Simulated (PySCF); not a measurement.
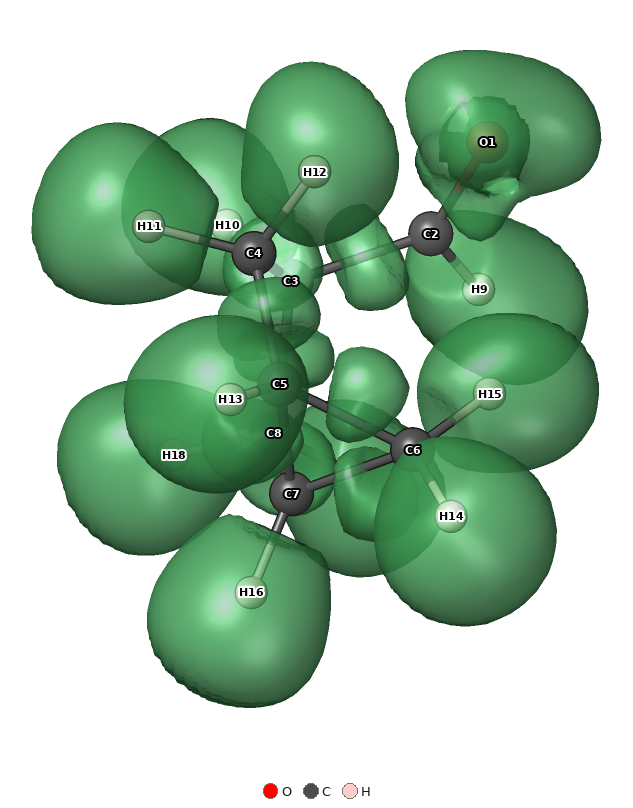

C$_{7}$H$_{10}$O. Isosurface of the ELF at 0.75 (green), seen at an oblique angle. Only the valence region is drawn (cores and ρ < 0.01 e/Å³ removed).

Geometry: GFN2-xTB.

Theory: PySCF, PBE0/pcSseg-1, SCF density, gas phase, non-relativistic.

```yaml
atoms:
  - { symbol: O, position_ang: [1.8013, 1.4034, 1.5546] }
  - { symbol: C, position_ang: [1.6926, 0.3487, 0.9950] }
  - { symbol: C, position_ang: [1.0973, 0.1369, -0.3732] }
  - { symbol: C, position_ang: [0.0376, 1.2011, -0.7049] }
  - { symbol: C, position_ang: [-1.2845, 0.5365, -0.3899] }
  - { symbol: C, position_ang: [-1.3963, -0.1382, 0.9443] }
  - { symbol: C, position_ang: [-1.0631, -0.9421, -0.2765] }
  - { symbol: C, position_ang: [0.4036, -1.2281, -0.5151] }
  - { symbol: H, position_ang: [2.0818, -0.5821, 1.4587] }
  - { symbol: H, position_ang: [1.9514, 0.2072, -1.0561] }
  - { symbol: H, position_ang: [0.0749, 1.4726, -1.7610] }
  - { symbol: H, position_ang: [0.2062, 2.0997, -0.1095] }
  - { symbol: H, position_ang: [-2.1706, 0.9516, -0.8469] }
  - { symbol: H, position_ang: [-2.3820, -0.2518, 1.3697] }
  - { symbol: H, position_ang: [-0.6265, 0.0346, 1.6811] }
  - { symbol: H, position_ang: [-1.7769, -1.6619, -0.6493] }
  - { symbol: H, position_ang: [0.8047, -1.9585, 0.1907] }
  - { symbol: H, position_ang: [0.5398, -1.6234, -1.5234] }
```

Identify the bonds, lone pairs and shells in this picture.

Answer. The surface consists of eight regions between bonded C–C atoms (shared pairs), ten regions around hydrogen nuclei and one region on O in which the atom's valence shell and bonds are merged.

Values along some short contacts:
C–O (1.20 Å): the ELF peaks at about 0.85 between the atoms (a multiple bond). C–C (1.50 Å): the ELF peaks at about 0.90 between the atoms (a covalent bond).

Cost: the PBE0/pcSseg-1 NMR shielding run behind this (18 atoms in its input) needed 54 s of wall time on one thread of Arm Neoverse N1, with a peak memory of 0.84 GiB. The host was shared with other jobs, which can slow a run.
